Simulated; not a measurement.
# Geometry relaxation, with input and output: CH₇BSi₂

The run: geometry relaxation of CH₇BSi₂. Method and program: B3LYP/def2-SVP, RKS.

The geometry comes from this level: PBE0-D4/def2-TZVP. Figures and captions count atoms from 1; the log counts them from 0 in places.

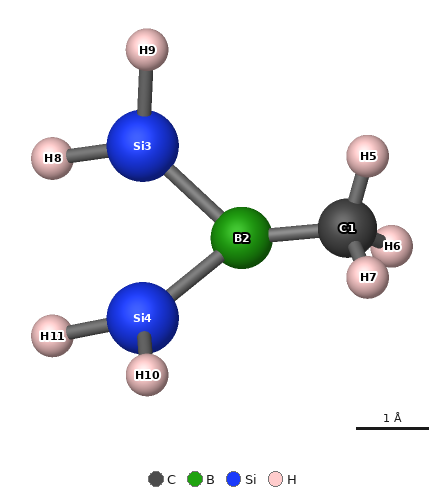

Figure 1. The structure as given in the input (ball-and-stick view, seen at a tilt; atoms are numbered from 1 in the order of the input). Bond lengths as drawn: B–C 1.57 Å, B–Si 1.91 Å, C–H 1.09 to 1.10 Å and H–Si 1.48 to 1.49 Å.

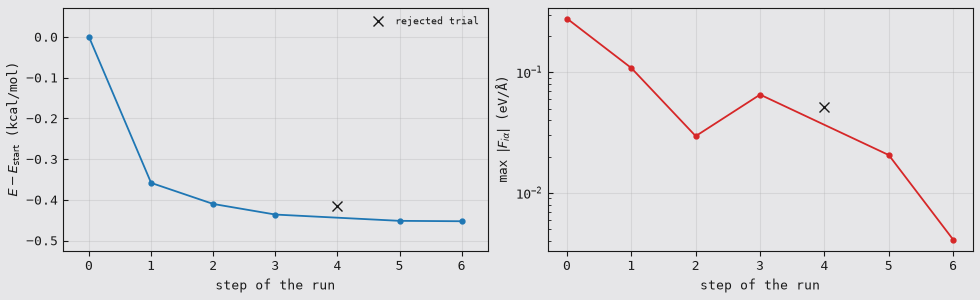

Figure 2. Progress of the relaxation, step by step (the first geometry is step 0 here and step 1 in the log).

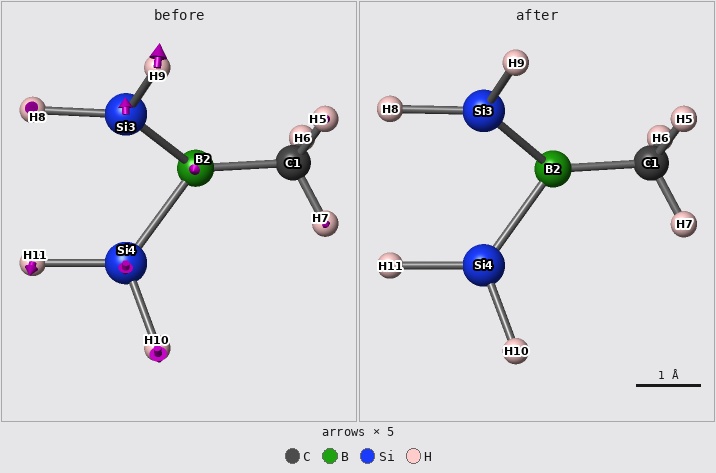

Figure 3. Before (left) and after (right) the relaxation, at one scale (ball-and-stick view, seen at a tilt). The pink arrows give the displacements, magnified 5 times. Over 6 geometry steps the energy falls by 0.45 kcal/mol. The largest force component goes from 0.28 to 0.0041 eV/Å. The line search rejected the trial step at point 4 (counted from 0) and went back. The largest moves after the best rigid fit, 0.081 Å, are those of H9 and H10. By element the largest moves are H 0.081 Å, Si 0.055 Å, B 0.032 Å, C 0.011 Å. Among the contacts that change: C1–B2 1.566 → 1.578 Å, C1–H5 1.092 → 1.102 Å, C1–H6 1.099 → 1.107 Å, Si3–H9 1.489 → 1.495 Å. Among the angles that change: Si3–B2–Si4 83.2° → 87.0°. (Atoms are counted from 1 in the order of the input.)

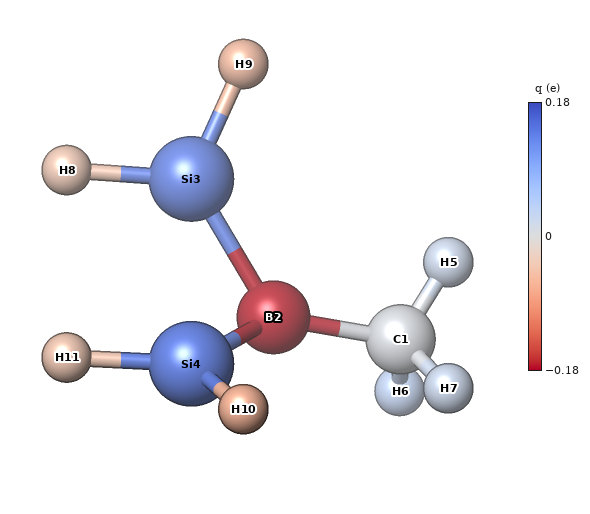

Figure 4. Mulliken charges, as the colour of each atom (ball-and-stick view, seen at a tilt; atoms are numbered from 1 in the order of the input). By element: C +0.01, B −0.17, Si +0.14 and H −0.06 to +0.04 e.

The input that produced these results follows, with the program's output.

### Input
```yaml
crystal:
  periodic: [false, false, false]
  atoms:
    - {symbol: C, position_ang: [-0.263900, 1.793500, 0.099500]}
    - {symbol: B, position_ang: [-0.450600, 0.243000, -0.016600]}
    - {symbol: Si, position_ang: [0.018800, -1.148600, 1.199400]}
    - {symbol: Si, position_ang: [0.210300, -0.982900, -1.318800]}
    - {symbol: H, position_ang: [0.165600, 2.121800, 1.048800]}
    - {symbol: H, position_ang: [-1.271300, 2.229100, 0.051100]}
    - {symbol: H, position_ang: [0.301000, 2.238000, -0.723000]}
    - {symbol: H, position_ang: [-0.479200, -2.541300, 1.107000]}
    - {symbol: H, position_ang: [0.876900, -0.975400, 2.403900]}
    - {symbol: H, position_ang: [1.239000, -0.662800, -2.346600]}
    - {symbol: H, position_ang: [-0.281200, -2.371200, -1.484200]}
basis:
  gaussian:
    orbitals: def2-SVP
hamiltonian:
  xc: {name: B3LYP}
relax: {}
```

Command:
```bash
dft run input.yaml --threads 1 --pin off --max-ram 3480MiB --events-out events.jsonl --progress --plain --runs-dir runs
```

### The program's output
```
The last accepted step is kept in runs//last_step.txt (removed where the run ends without a failure and the disk answers)
Functional definition: B3LYP
  name "B3LYP"
  parameter a0 = 0.2
  parameter ax = 0.72
  parameter ac = 0.81
  exchange = (1 - a0 - ax)*slater_x + ax*b88_x + a0*exact_x
  correlation = (1 - ac)*vwn_rpa_c + ac*lyp_c
1058 factors; integrals over basis functions are off by at most 3.5e-4 eV
mean field evaluation 1: about -17567.7947 eV, gradient 5.2e1 eV
mean field evaluation 2: about -17555.9854 eV, gradient 7.7e1 eV
mean field evaluation 4: about -17575.5718 eV, gradient 5.0e0 eV
mean field evaluation 8: about -17575.6678 eV, gradient 5.0e-2 eV
mean field -17575.66782059 eV, -645.8938791913 hartree, gradient 4.6e-5 eV, S^2 0.000000; 0 other end points of the search recorded, 0 dependent functions left out
the calculation of the forces begins
reference -17575.66808723 eV, -645.8938889900 hartree; 23, 23 occupied and 76, 76 virtual orbitals, 1058 factors
relax step   1: F+E_penalty+E_count = -17575.66782059 eV  Δ(F+E_penalty+E_count) = +0.000e0 eV  max|allowed force component| = 2.788e-1 eV/Å  Δτ_max = 0.0000 Å  (25 SCF iters, accepted)
these checks for a lower state are left out or cut short: starts, cluster_reference, orbital_swaps, neighbouring_geometries, increment
1058 factors; integrals over basis functions are off by at most 3.6e-4 eV
mean field evaluation 16: about -17575.6687 eV, gradient 1.4e0 eV
mean field -17575.68335953 eV, -645.8944502366 hartree, gradient 8.2e-5 eV, S^2 0.000000; 0 other end points of the search recorded, 0 dependent functions left out
the calculation of the forces begins
reference -17575.68362673 eV, -645.8944600562 hartree; 23, 23 occupied and 76, 76 virtual orbitals, 1058 factors
relax step   2: F+E_penalty+E_count = -17575.68335953 eV  Δ(F+E_penalty+E_count) = -1.554e-2 eV  max|allowed force component| = 1.085e-1 eV/Å  Δτ_max = 0.0427 Å  (25 SCF iters, accepted)
these checks for a lower state are left out or cut short: starts, cluster_reference, orbital_swaps, neighbouring_geometries, increment
1058 factors; integrals over basis functions are off by at most 3.7e-4 eV
mean field -17575.68560375 eV, -645.8945327101 hartree, gradient 8.2e-5 eV, S^2 0.000000; 0 other end points of the search recorded, 0 dependent functions left out
the calculation of the forces begins
reference -17575.68587103 eV, -645.8945425325 hartree; 23, 23 occupied and 76, 76 virtual orbitals, 1058 factors
relax step   3: F+E_penalty+E_count = -17575.68560375 eV  Δ(F+E_penalty+E_count) = -2.244e-3 eV  max|allowed force component| = 2.958e-2 eV/Å  Δτ_max = 0.0114 Å  (25 SCF iters, accepted)
these checks for a lower state are left out or cut short: starts, cluster_reference, orbital_swaps, neighbouring_geometries, increment
1058 factors; integrals over basis functions are off by at most 3.7e-4 eV
mean field -17575.68673193 eV, -645.8945741699 hartree, gradient 7.6e-5 eV, S^2 0.000000; 0 other end points of the search recorded, 0 dependent functions left out
the calculation of the forces begins
reference -17575.68699929 eV, -645.8945839955 hartree; 23, 23 occupied and 76, 76 virtual orbitals, 1058 factors
relax step   4: F+E_penalty+E_count = -17575.68673193 eV  Δ(F+E_penalty+E_count) = -1.128e-3 eV  max|allowed force component| = 6.530e-2 eV/Å  Δτ_max = 0.0228 Å  (26 SCF iters, accepted)
these checks for a lower state are left out or cut short: starts, cluster_reference, orbital_swaps, neighbouring_geometries, increment
1058 factors; integrals over basis functions are off by at most 3.8e-4 eV
mean field evaluation 32: about -17575.6769 eV, gradient 2.2e-2 eV
mean field -17575.68583587 eV, -645.8945412405 hartree, gradient 8.4e-5 eV, S^2 0.000000; 0 other end points of the search recorded, 0 dependent functions left out
the calculation of the forces begins
reference -17575.68610514 eV, -645.8945511359 hartree; 23, 23 occupied and 76, 76 virtual orbitals, 1058 factors
relax step   5: F+E_penalty+E_count = -17575.68583587 eV  Δ(F+E_penalty+E_count) = +8.961e-4 eV  max|allowed force component| = 5.167e-2 eV/Å  Δτ_max = 0.0823 Å  (25 SCF iters, rejected (line search))
these checks for a lower state are left out or cut short: starts, cluster_reference, orbital_swaps, neighbouring_geometries, increment
1058 factors; integrals over basis functions are off by at most 3.8e-4 eV
mean field -17575.68740246 eV, -645.8945988115 hartree, gradient 7.6e-5 eV, S^2 0.000000; 0 other end points of the search recorded, 0 dependent functions left out
the calculation of the forces begins
reference -17575.68767066 eV, -645.8946086677 hartree; 23, 23 occupied and 76, 76 virtual orbitals, 1058 factors
relax step   6: F+E_penalty+E_count = -17575.68740246 eV  Δ(F+E_penalty+E_count) = -6.705e-4 eV  max|allowed force component| = 2.060e-2 eV/Å  Δτ_max = 0.0401 Å  (26 SCF iters, accepted)
these checks for a lower state are left out or cut short: starts, cluster_reference, orbital_swaps, neighbouring_geometries, increment
1058 factors; integrals over basis functions are off by at most 3.8e-4 eV
mean field -17575.68744373 eV, -645.8946003284 hartree, gradient 6.8e-5 eV, S^2 0.000000; 0 other end points of the search recorded, 0 dependent functions left out
the calculation of the forces begins
reference -17575.68771186 eV, -645.8946101820 hartree; 23, 23 occupied and 76, 76 virtual orbitals, 1058 factors
relax step   7: F+E_penalty+E_count = -17575.68744373 eV  Δ(F+E_penalty+E_count) = -4.128e-5 eV  max|allowed force component| = 4.100e-3 eV/Å  Δτ_max = 0.0033 Å  (19 SCF iters, accepted)
1058 factors; integrals over basis functions are off by at most 3.8e-4 eV
mean field -17575.68744373 eV, -645.8946003284 hartree, gradient 6.8e-5 eV, S^2 0.000000; 1 other end points of the search recorded, 0 dependent functions left out
the calculation of the forces begins
reference -17575.68771186 eV, -645.8946101820 hartree; 23, 23 occupied and 76, 76 virtual orbitals, 1058 factors
Total energy: -17575.68771186 eV, -645.8946101820 hartree
Atom 0 at    -0.252957     1.790646     0.100159 Å, force    -0.004100     0.002508    -0.000163 eV/Å
Atom 1 at    -0.423159     0.225872    -0.015691 Å, force    -0.001476    -0.002296    -0.000210 eV/Å
Atom 2 at    -0.009292    -1.146888     1.246922 Å, force    -0.002047    -0.002186    -0.001410 eV/Å
Atom 3 at     0.190227    -0.974935    -1.369116 Å, force    -0.002123    -0.002344     0.000814 eV/Å
Atom 4 at     0.180607     2.126764     1.056035 Å, force     0.000575    -0.000374     0.001486 eV/Å
Atom 5 at    -1.269557     2.227105     0.051422 Å, force     0.003140     0.001276     0.000314 eV/Å
Atom 6 at     0.316463     2.244029    -0.727400 Å, force     0.000809    -0.000165    -0.001416 eV/Å
Atom 7 at    -0.452012    -2.562135     1.138417 Å, force     0.001732     0.001849     0.000790 eV/Å
Atom 8 at     0.831152    -0.960221     2.468628 Å, force     0.000888    -0.000068    -0.000326 eV/Å
Atom 9 at     1.203653    -0.639229    -2.415072 Å, force     0.000791    -0.000123     0.000412 eV/Å
Atom 10 at    -0.249726    -2.387807    -1.513803 Å, force     0.001811     0.001923    -0.000290 eV/Å
Dipole moment:     0.010353     0.019930     0.002097 e Å
```

### Trajectory as extended XYZ (Å, eV, eV/Å), 7 frames, from step=1 to step=7
```
11
Properties=species:S:1:pos:R:3:forces:R:3 step=1 energy=-17575.66782
C    -0.2639    1.7935    0.0995   -0.0057  -0.1189  -0.0058
B    -0.4506    0.2430   -0.0166   -0.0753  -0.0652  -0.0083
Si    0.0188   -1.1486    1.1994   -0.0298  -0.0516   0.2555
Si    0.2103   -0.9829   -1.3188    0.0120  -0.0198  -0.2610
H     0.1656    2.1218    1.0488    0.1251   0.1119   0.2786
H    -1.2713    2.2291    0.0511   -0.2788   0.1327  -0.0127
H     0.3010    2.2380   -0.7230    0.1664   0.1479  -0.2422
H    -0.4792   -2.5413    1.1070   -0.0281  -0.0787   0.0342
H     0.8769   -0.9754    2.4039    0.0630   0.0023   0.0756
H     1.2390   -0.6628   -2.3466    0.0734   0.0114  -0.0655
H    -0.2812   -2.3712   -1.4842   -0.0222  -0.0721  -0.0484
11
Properties=species:S:1:pos:R:3:forces:R:3 step=2 energy=-17575.68336
C    -0.2641    1.7950    0.0996    0.0143  -0.0235   0.0007
B    -0.4389    0.2360   -0.0161   -0.0211  -0.0068  -0.0023
Si    0.0166   -1.1517    1.2195   -0.0222  -0.0319   0.1028
Si    0.2116   -0.9834   -1.3389   -0.0066  -0.0189  -0.1085
H     0.1648    2.1310    1.0545    0.0351   0.0338   0.0735
H    -1.2805    2.2265    0.0502   -0.0768   0.0313  -0.0039
H     0.3011    2.2480   -0.7275    0.0458   0.0430  -0.0631
H    -0.4901   -2.5461    1.1478    0.0000  -0.0278  -0.0140
H     0.8830   -0.9784    2.4230    0.0153   0.0138   0.0178
H     1.2478   -0.6634   -2.3650    0.0180   0.0160  -0.0132
H    -0.2859   -2.3704   -1.5266   -0.0019  -0.0290   0.0101
11
Properties=species:S:1:pos:R:3:forces:R:3 step=3 energy=-17575.68560
C    -0.2611    1.7968    0.0999   -0.0064   0.0073   0.0000
B    -0.4334    0.2341   -0.0158    0.0200  -0.0296  -0.0004
Si    0.0103   -1.1540    1.2287   -0.0191   0.0138   0.0220
Si    0.2068   -0.9846   -1.3492   -0.0155   0.0168  -0.0227
H     0.1671    2.1367    1.0572    0.0012  -0.0051  -0.0084
H    -1.2818    2.2254    0.0500    0.0094   0.0000   0.0007
H     0.3037    2.2539   -0.7290   -0.0001  -0.0061   0.0077
H    -0.4871   -2.5533    1.1492    0.0128   0.0040  -0.0056
H     0.8789   -0.9753    2.4319   -0.0069  -0.0021  -0.0014
H     1.2451   -0.6593   -2.3738   -0.0070  -0.0022   0.0000
H    -0.2830   -2.3773   -1.5286    0.0117   0.0032   0.0080
11
Properties=species:S:1:pos:R:3:forces:R:3 step=4 energy=-17575.68673
C    -0.2569    1.7950    0.1001   -0.0016   0.0262   0.0015
B    -0.4250    0.2325   -0.0154    0.0186  -0.0653  -0.0029
Si    0.0003   -1.1502    1.2390   -0.0086   0.0226  -0.0245
Si    0.1985   -0.9793   -1.3603   -0.0125   0.0192   0.0257
H     0.1706    2.1356    1.0572    0.0084  -0.0031  -0.0071
H    -1.2774    2.2219    0.0504   -0.0110   0.0121   0.0000
H     0.3067    2.2530   -0.7289    0.0073  -0.0042   0.0079
H    -0.4735   -2.5556    1.1398    0.0061  -0.0050   0.0041
H     0.8619   -0.9734    2.4471   -0.0071   0.0007   0.0038
H     1.2309   -0.6553   -2.3910   -0.0064   0.0012  -0.0047
H    -0.2708   -2.3810   -1.5176    0.0067  -0.0045  -0.0038
11
Properties=species:S:1:pos:R:3:forces:R:3 step=5 energy=-17575.68584 accepted=F
C    -0.2460    1.7905    0.1007   -0.0020  -0.0054  -0.0006
B    -0.4081    0.2244   -0.0146   -0.0337  -0.0517  -0.0060
Si   -0.0060   -1.1501    1.2490   -0.0165   0.0402   0.0379
Si    0.1938   -0.9778   -1.3711   -0.0105   0.0449  -0.0343
H     0.1851    2.1299    1.0566    0.0007  -0.0035  -0.0013
H    -1.2655    2.2199    0.0513    0.0031   0.0054   0.0006
H     0.3209    2.2472   -0.7269    0.0006  -0.0036   0.0010
H    -0.4411   -2.5676    1.1394    0.0004   0.0058  -0.0115
H     0.7973   -0.9523    2.4935    0.0298  -0.0181  -0.0005
H     1.1740   -0.6279   -2.4434    0.0293  -0.0182   0.0025
H    -0.2389   -2.3931   -1.5140   -0.0012   0.0042   0.0121
11
Properties=species:S:1:pos:R:3:forces:R:3 step=6 energy=-17575.68740
C    -0.2524    1.7918    0.1003   -0.0099   0.0109  -0.0001
B    -0.4212    0.2273   -0.0155    0.0034  -0.0206  -0.0011
Si   -0.0088   -1.1468    1.2468   -0.0029  -0.0019  -0.0035
Si    0.1907   -0.9749   -1.3689   -0.0034  -0.0023   0.0027
H     0.1799    2.1292    1.0563    0.0009  -0.0023  -0.0015
H    -1.2703    2.2255    0.0513    0.0063   0.0041   0.0007
H     0.3157    2.2465   -0.7275    0.0007  -0.0025   0.0014
H    -0.4518   -2.5620    1.1363    0.0004   0.0045   0.0010
H     0.8304   -0.9633    2.4698    0.0021   0.0028  -0.0001
H     1.2031   -0.6421   -2.4167    0.0020   0.0028   0.0008
H    -0.2499   -2.3879   -1.5117    0.0005   0.0046  -0.0003
11
Properties=species:S:1:pos:R:3:forces:R:3 step=7 energy=-17575.68744
C    -0.2530    1.7906    0.1002   -0.0041   0.0025  -0.0002
B    -0.4232    0.2259   -0.0157   -0.0015  -0.0023  -0.0002
Si   -0.0093   -1.1469    1.2469   -0.0020  -0.0022  -0.0014
Si    0.1902   -0.9749   -1.3691   -0.0021  -0.0023   0.0008
H     0.1806    2.1268    1.0560    0.0006  -0.0004   0.0015
H    -1.2696    2.2271    0.0514    0.0031   0.0013   0.0003
H     0.3165    2.2440   -0.7274    0.0008  -0.0002  -0.0014
H    -0.4520   -2.5621    1.1384    0.0017   0.0018   0.0008
H     0.8312   -0.9602    2.4686    0.0009  -0.0001  -0.0003
H     1.2037   -0.6392   -2.4151    0.0008  -0.0001   0.0004
H    -0.2497   -2.3878   -1.5138    0.0018   0.0019  -0.0003
```

### Key numbers

- outcome: converged
- total energy: −645.894610 hartree
- basis functions: 99
- largest force: 0.005 eV/Å
- SCF solution under orbital rotations: stable
- dipole moment: 0.11 D
- hardware: 1 thread of Arm Neoverse V1, 24 GiB of memory available, shared host
- wall time: 37 s
- peak memory: 0.2 GiB
